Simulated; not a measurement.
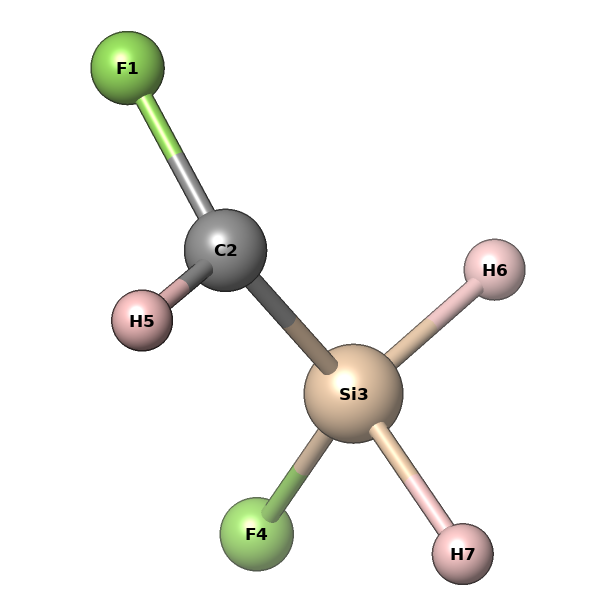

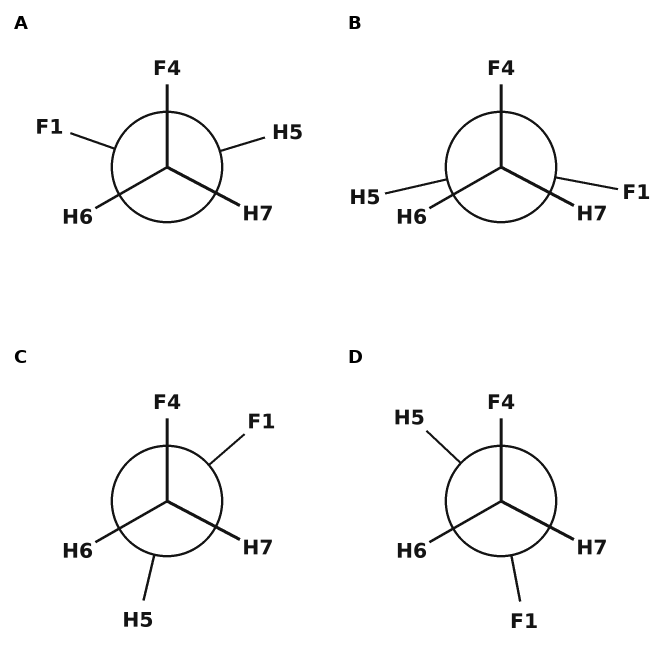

Depth is shown by fading: the farther an atom, the more it takes the colour of the background. Bonds that would overlap in a projection are set slightly apart. Charge −1, singlet. The computed structure is the end point of a PBE-D4/def2-SVPD optimisation. No frequency run is at hand to confirm it as a minimum.

> Which Newman projection shows the view along Si3–C2, with Si3 in front?

A. The torsion angle F4–Si3–C2–F1 is −71°, synclinal (gauche).

Time and hardware: the run behind this (7 atoms in its input) took 52 s on 2 threads of Arm Neoverse V1. The host was shared, and the program was a development build.
